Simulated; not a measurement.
## ZnHClOF: nudged elastic band

ZnHClOF, multiplicity 2, computed with UKS BHLYP-D4/def2-mTZVP.

It belongs to a series of runs on one base structure; here: band between the two ends. Figures and captions count atoms from 1; the log counts them from 0 in places.

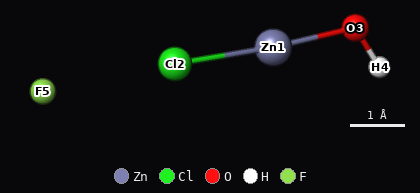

Figure 1. The input geometry (ball-and-stick view, seen at a tilt; atoms are numbered from 1 in the order of the input). Sticks mark near contacts.

Results in brief:

| quantity | value |
| --- | --- |
| outcome | converged |
| highest image above the start | −0.001 eV |
| highest image above the end | 0.798 eV |
| hardware | 4 threads of AMD EPYC (Zen 5), 32 GiB of memory available, shared host |
| wall time | 2.6 min (CPU time 9.4 min) |
| peak memory | 0.4 GiB |

Remarks:

Whether the highest image is a saddle point, and of what order, was not checked.

The input:
```yaml
crystal:
  periodic: [false, false, false]
  atoms:
    - { symbol: Zn, position_ang: [0.019931, -0.071788, -0.039168] }
    - { symbol: Cl, position_ang: [-0.003978, 0.014327, 2.06499] }
    - { symbol: O, position_ang: [0.011098, -0.039973, -1.808332] }
    - { symbol: H, position_ang: [0.236463, -0.851713, -2.254881] }
    - { symbol: F, position_ang: [-0.008814, 0.031746, 4.90029] }
magnetization:
  spin_polarized: true
  initial_magnetization: 1
basis:
  gaussian: { orbitals: def2-mTZVP }
hamiltonian:
  xc: { name: BHLYP }
  dispersion: d4
neb:
  order_check: false
  images: 9
  f_tol: 0.05
  max_iterations: 60
  final_atoms:
    - { symbol: Zn, position_ang: [0.12470884, -0.44921549, 0.70743958] }
    - { symbol: Cl, position_ang: [-0.43154074, 1.55446, 2.35354514] }
    - { symbol: O, position_ang: [0.05452181, -0.19640776, -1.04412728] }
    - { symbol: H, position_ang: [0.26457944, -0.9529797, -1.58560712] }
    - { symbol: F, position_ang: [0.24243065, -0.87325805, 2.43164868] }
  initial_path:
    images:
      - { positions_ang: [[0.019931, -0.071788, -0.039168], [-0.003978, 0.014327, 2.06499], [0.011098, -0.039973, -1.808332], [0.236463, -0.851713, -2.254881], [-0.008814, 0.031746, 4.90029]] }
      - { positions_ang: [[0.01593188, -0.05738379, -0.03131833], [-0.00313905, 0.01130534, 2.15000803], [0.00882503, -0.03178594, -1.8046495], [0.2400493, -0.86463049, -2.22938919], [-0.00696717, 0.02509388, 4.77824799]] }
      - { positions_ang: [[0.01193276, -0.04297957, -0.02346866], [-0.00230009, 0.00828368, 2.23502605], [0.00655206, -0.02359889, -1.80096699], [0.24363561, -0.87754798, -2.20389739], [-0.00512034, 0.01844176, 4.65620599]] }
      - { positions_ang: [[0.00793365, -0.02857536, -0.01561899], [-0.00146114, 0.00526202, 2.32004408], [0.00427909, -0.01541183, -1.79728449], [0.24722191, -0.89046547, -2.17840558], [-0.00327351, 0.01178964, 4.53416398]] }
      - { positions_ang: [[0.00393453, -0.01417114, -0.00776932], [-0.00062219, 0.00224035, 2.4050621], [0.00200612, -0.00722477, -1.79360199], [0.25080821, -0.90338296, -2.15291377], [-0.00142668, 0.00513753, 4.41212198]] }
      - { positions_ang: [[-6.459e-05, 0.00023307, 8.035e-05], [0.00021676, -0.00078131, 2.49008013], [-0.00026685, 0.00096228, -1.78991949], [0.25439452, -0.91630045, -2.12742197], [0.00042015, -0.00151459, 4.29007997]] }
      - { positions_ang: [[0.0248901, -0.08965664, 0.1415522], [-0.08613474, 0.31026695, 2.46277313], [0.01069089, -0.03851173, -1.64076104], [0.2564315, -0.9236363, -2.019059], [0.04882225, -0.17586328, 3.91839371]] }
      - { positions_ang: [[0.04984478, -0.17954636, 0.28302404], [-0.17248624, 0.62131521, 2.43546613], [0.02164862, -0.07798573, -1.4916026], [0.25846849, -0.93097215, -1.91069603], [0.09722435, -0.35021198, 3.54670745]] }
      - { positions_ang: [[0.07479947, -0.26943607, 0.42449589], [-0.25883774, 0.93236347, 2.40815914], [0.03260635, -0.11745974, -1.34244416], [0.26050547, -0.938308, -1.80233306], [0.14562645, -0.52456067, 3.1750212]] }
      - { positions_ang: [[0.09975415, -0.35932578, 0.56596774], [-0.34518924, 1.24341174, 2.38085214], [0.04356408, -0.15693375, -1.19328572], [0.26254246, -0.94564385, -1.69397009], [0.19402855, -0.69890936, 2.80333494]] }
      - { positions_ang: [[0.12470884, -0.44921549, 0.70743958], [-0.43154074, 1.55446, 2.35354514], [0.05452181, -0.19640776, -1.04412728], [0.26457944, -0.9529797, -1.58560712], [0.24243065, -0.87325805, 2.43164868]] }
```

Command:
```bash
dft run input.yaml --threads 4 --pin off --max-ram 5120MiB --backend cpu --events-out ev --progress --plain --runs-dir out
```

Output:
```
Engine: dft, x86_64-unknown-linux-gnu
Functional definition: BHLYP
  parameter a = 0.5
  exchange = (1 - a)*b88_x + a*exact_x
  correlation = lyp_c
1010 factors; integrals over basis functions are off by at most 5.0e-4 eV
mean field evaluation 1: about -65705.9497 eV, gradient 5.5e1 eV
mean field evaluation 2: about -65349.1956 eV, gradient 1.4e2 eV
mean field evaluation 4: about -65705.4738 eV, gradient 5.0e1 eV
mean field evaluation 8: about -65720.7040 eV, gradient 1.0e0 eV
mean field evaluation 16: about -65720.7153 eV, gradient 5.6e-1 eV
mean field evaluation 32: about -65720.7909 eV, gradient 9.8e-6 eV
mean field -65720.79091584 eV, -2415.1945190052 hartree, gradient 7.6e-8 eV, S^2 0.752153; 5 other end points of the search recorded, 0 dependent functions left out
the calculation of the forces begins
reference -65720.79106878 eV, -2415.1945246254 hartree; 33, 32 occupied and 68, 69 virtual orbitals, 1010 factors
1010 factors; integrals over basis functions are off by at most 5.0e-4 eV
mean field evaluation 64: about -65721.5682 eV, gradient 9.4e-1 eV
mean field evaluation 96: about -65721.0563 eV, gradient 4.3e0 eV
mean field -65721.57281553 eV, -2415.2232532887 hartree, gradient 8.7e-6 eV, S^2 0.754884; 4 other end points of the search recorded, 0 dependent functions left out
[... from here on the field's lines of each further geometry are left out, up to the last ...]
NEB iter   1: max|band force component| = 1.107e1 eV/Å  barrier→ = 3.8417 eV  barrier← = 4.6408 eV  Δτ_max = 0.2000 Å  (1185 SCF iters)
NEB iter   2: max|band force component| = 7.813e0 eV/Å  barrier→ = 2.2714 eV  barrier← = 3.0704 eV  Δτ_max = 0.2000 Å  (528 SCF iters)
NEB iter   3: max|band force component| = 3.412e0 eV/Å  barrier→ = 0.7087 eV  barrier← = 1.5077 eV  Δτ_max = 0.2000 Å  (573 SCF iters)
NEB iter   4: max|band force component| = 1.913e0 eV/Å  barrier→ = 0.3750 eV  barrier← = 1.1741 eV  Δτ_max = 0.2000 Å  (581 SCF iters)
NEB iter   5: max|band force component| = 1.225e0 eV/Å  barrier→ = 0.1368 eV  barrier← = 0.9358 eV  Δτ_max = 0.1950 Å  (634 SCF iters)
NEB iter   6: max|band force component| = 8.713e-1 eV/Å  barrier→ = 0.0000 eV  barrier← = 0.7991 eV  Δτ_max = 0.2000 Å  (628 SCF iters)
NEB iter   7: max|band force component| = 2.606e0 eV/Å  barrier→ = 0.0447 eV  barrier← = 0.8438 eV  Δτ_max = 0.1022 Å  (626 SCF iters)
NEB iter   8: max|band force component| = 5.954e-1 eV/Å  barrier→ = 0.0000 eV  barrier← = 0.7991 eV  Δτ_max = 0.0821 Å  (632 SCF iters)
NEB iter   9: max|band force component| = 1.716e-1 eV/Å  barrier→ = -0.0078 eV  barrier← = 0.7912 eV  CI = image 1  Δτ_max = 0.1176 Å  (695 SCF iters)
NEB iter  10: max|band force component| = 9.572e-1 eV/Å  barrier→ = -0.0031 eV  barrier← = 0.7960 eV  CI = image 1  Δτ_max = 0.0614 Å  (644 SCF iters)
NEB iter  11: max|band force component| = 1.138e-1 eV/Å  barrier→ = -0.0018 eV  barrier← = 0.7972 eV  CI = image 1  Δτ_max = 0.0628 Å  (691 SCF iters)
the calculation of the forces begins
reference -65721.48279141 eV, -2415.2199449634 hartree; 33, 32 occupied and 68, 69 virtual orbitals, 1010 factors
1010 factors; integrals over basis functions are off by at most 5.0e-4 eV
mean field evaluation 1792: about -65720.7009 eV, gradient 3.7e0 eV
mean field -65720.79172052 eV, -2415.1945485767 hartree, gradient 3.3e-7 eV, S^2 0.752140; 5 other end points of the search recorded, 0 dependent functions left out
the calculation of the forces begins
reference -65720.79187362 eV, -2415.1945542029 hartree; 33, 32 occupied and 68, 69 virtual orbitals, 1010 factors
NEB iter  12: max|band force component| = 3.144e-2 eV/Å  barrier→ = -0.0007 eV  barrier← = 0.7984 eV  CI = image 1  Δτ_max = 0.0000 Å  (1811 SCF iters)
```

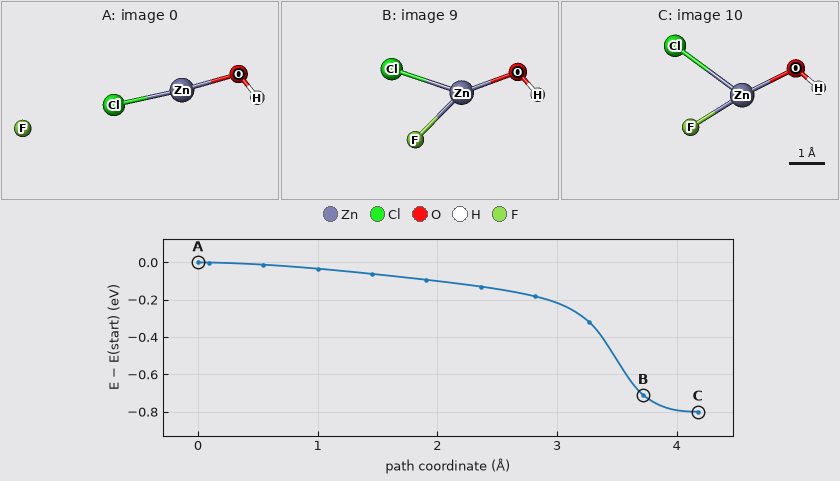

Figure 2. Images of the last band (counted from 0; ball-and-stick, seen at a tilt) above the energy along the path; the line is a cubic interpolation that uses the forces. No image lies above both ends; the end is 0.799 eV below the start. The path is 4.18 Å long. The band converged in 12 iterations.

```
Total energy: -65720.88610581 eV, -2415.1980171719 hartree
Atom 0 at     0.014095    -0.050767    -0.044027 Å, force     0.002106    -0.007586    -0.008468 eV/Å
Atom 1 at    -0.021366     0.076976     2.057428 Å, force    -0.003187     0.011482    -0.000882 eV/Å
Atom 2 at     0.014328    -0.051623    -1.814302 Å, force    -0.000180     0.000648     0.006634 eV/Å
Atom 3 at     0.242215    -0.872423    -2.242882 Å, force    -0.000141     0.000507     0.003642 eV/Å
Atom 4 at     0.005428    -0.019563     4.906683 Å, force     0.001402    -0.005052    -0.000926 eV/Å
Dipole moment:     0.078773    -0.283723    -0.288499 e Å
this run last wrote the band of iteration 12 to [file]
```

The last band as extended XYZ (Å, eV, eV/Å):
```
5
Properties=species:S:1:pos:R:3:forces:R:3 image=0 energy=-65720.88526
Zn    0.0199   -0.0718   -0.0392    0.0017  -0.0060   0.0140
Cl   -0.0040    0.0143    2.0650   -0.0012   0.0044  -0.0128
O     0.0111   -0.0400   -1.8083   -0.0022   0.0080  -0.0104
H     0.2365   -0.8517   -2.2549    0.0012  -0.0045   0.0046
F    -0.0088    0.0317    4.9003    0.0005  -0.0019   0.0046
5
Properties=species:S:1:pos:R:3:forces:R:3 image=1 energy=-65720.88595
Zn    0.0141   -0.0508   -0.0440    0.0021  -0.0076  -0.0085
Cl   -0.0214    0.0770    2.0574   -0.0032   0.0115  -0.0009
O     0.0143   -0.0516   -1.8143   -0.0002   0.0006   0.0066
H     0.2422   -0.8724   -2.2429   -0.0001   0.0005   0.0036
F     0.0054   -0.0196    4.9067    0.0014  -0.0051  -0.0009
5
Properties=species:S:1:pos:R:3:forces:R:3 image=2 energy=-65720.89737
Zn   -0.0081    0.0291   -0.0215   -0.0027   0.0097  -0.0154
Cl   -0.1051    0.3787    2.0542   -0.0073   0.0262  -0.0002
O     0.0316   -0.1138   -1.7860    0.0048  -0.0172   0.0285
H     0.2681   -0.9657   -2.1431    0.0002  -0.0006  -0.0006
F     0.0682   -0.2457    4.7593    0.0050  -0.0181  -0.0122
5
Properties=species:S:1:pos:R:3:forces:R:3 image=3 energy=-65720.91881
Zn   -0.0280    0.1009    0.0292   -0.0020   0.0072  -0.0059
Cl   -0.1732    0.6240    2.0682   -0.0086   0.0311   0.0014
O     0.0451   -0.1623   -1.7197    0.0027  -0.0098   0.0223
H     0.2870   -1.0338   -2.0213    0.0019  -0.0068   0.0133
F     0.1239   -0.4463    4.5064    0.0061  -0.0218  -0.0311
5
Properties=species:S:1:pos:R:3:forces:R:3 image=4 energy=-65720.94665
Zn   -0.0451    0.1626    0.0966   -0.0016   0.0056   0.0092
Cl   -0.2259    0.8139    2.0988   -0.0085   0.0308   0.0019
O     0.0536   -0.1929   -1.6336    0.0005  -0.0018   0.0121
H     0.2991   -1.0775   -1.8905    0.0038  -0.0135   0.0217
F     0.1731   -0.6235    4.1915    0.0058  -0.0211  -0.0450
5
Properties=species:S:1:pos:R:3:forces:R:3 image=5 energy=-65720.97817
Zn   -0.0602    0.2170    0.1747    0.0016  -0.0059  -0.0006
Cl   -0.2657    0.9572    2.1465   -0.0111   0.0401   0.0006
O     0.0575   -0.2072   -1.5386   -0.0066   0.0237   0.0272
H     0.3055   -1.1005   -1.7589    0.0091  -0.0326   0.0221
F     0.2176   -0.7839    3.8391    0.0070  -0.0252  -0.0493
5
Properties=species:S:1:pos:R:3:forces:R:3 image=6 energy=-65721.01447
Zn   -0.0699    0.2519    0.2624   -0.0008   0.0029   0.0161
Cl   -0.3004    1.0823    2.1989   -0.0076   0.0275   0.0053
O     0.0617   -0.2224   -1.4361   -0.0011   0.0038   0.0213
H     0.3114   -1.1217   -1.6300    0.0054  -0.0196   0.0299
F     0.2519   -0.9075    3.4678    0.0040  -0.0145  -0.0726
5
Properties=species:S:1:pos:R:3:forces:R:3 image=7 energy=-65721.06670
Zn   -0.0689    0.2477    0.3731    0.0005  -0.0005   0.0332
Cl   -0.3228    1.1630    2.2760   -0.0107   0.0380   0.0161
O     0.0621   -0.2235   -1.3274    0.0094  -0.0346   0.0403
H     0.3116   -1.1222   -1.5263   -0.0015   0.0052   0.0445
F     0.2727   -0.9824    3.0675    0.0022  -0.0081  -0.1341
5
Properties=species:S:1:pos:R:3:forces:R:3 image=8 energy=-65721.20371
Zn   -0.0371    0.1332    0.5230    0.0445  -0.1594   0.1830
Cl   -0.3388    1.2206    2.3623   -0.0300   0.1077   0.0849
O     0.0614   -0.2210   -1.2156    0.0043  -0.0157   0.1271
H     0.3055   -1.1005   -1.4905    0.0062  -0.0223   0.0733
F     0.2636   -0.9496    2.6838   -0.0249   0.0896  -0.4683
5
Properties=species:S:1:pos:R:3:forces:R:3 image=9 energy=-65721.59539
Zn    0.0329   -0.1184    0.6550    0.1027  -0.3697   0.1878
Cl   -0.3714    1.3377    2.4299   -0.0498   0.1792   0.0880
O     0.0572   -0.2062   -1.1283   -0.0064   0.0231   0.1161
H     0.2940   -1.0588   -1.4866   -0.0113   0.0409   0.0217
F     0.2420   -0.8717    2.3930   -0.0351   0.1265  -0.4137
5
Properties=species:S:1:pos:R:3:forces:R:3 image=10 energy=-65721.68433
Zn    0.1247   -0.4492    0.7074   -0.0009   0.0034   0.0009
Cl   -0.4315    1.5545    2.3535    0.0005  -0.0016  -0.0018
O     0.0545   -0.1964   -1.0441    0.0038  -0.0136  -0.0024
H     0.2646   -0.9530   -1.5856   -0.0033   0.0120   0.0077
F     0.2424   -0.8733    2.4316    0.0000  -0.0001  -0.0043
```
